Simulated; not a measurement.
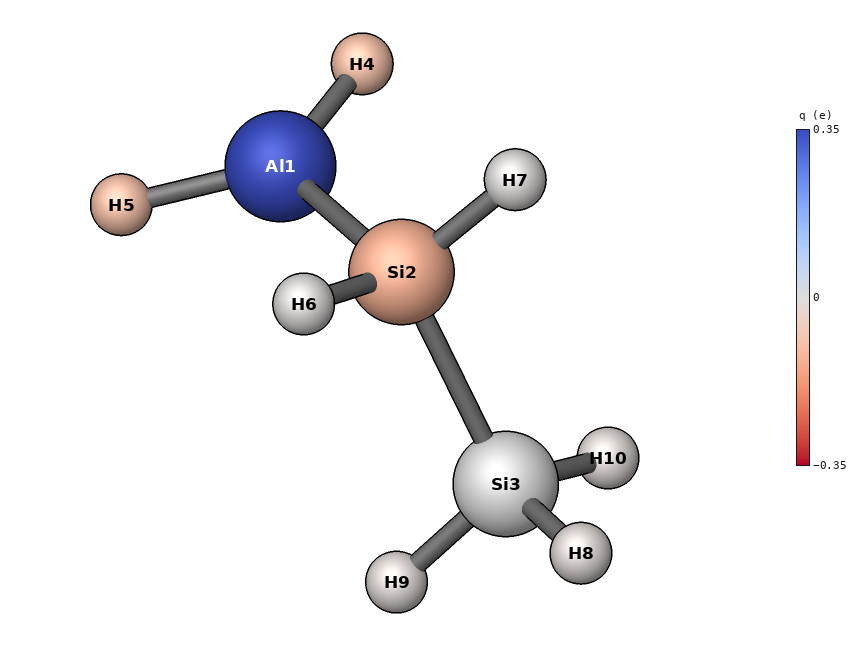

Atoms are coloured by their Mulliken charges. The computed structure is the end point of a PBE0-D4/def2-TZVP optimisation. No frequency run is at hand to confirm it as a minimum. Method: RKS PBE0-D4/def2-TZVP.

Give the Mulliken charges atom by atom.

```tsv
atom	value (e)
Al1	0.35
Si2	−0.13
Si3	0.00
H4	−0.09
H5	−0.09
H6	0.00
H7	0.00
H8	−0.01
H9	−0.01
H10	−0.01
```

Mulliken values depend strongly on the basis set and can even reverse the polarity of a bond.

The PBE0-D4/def2-TZVP relaxation behind this (10 atoms in its input) took 65 s on 2 threads of Arm Neoverse V2. The host was shared, and the program was a development build.
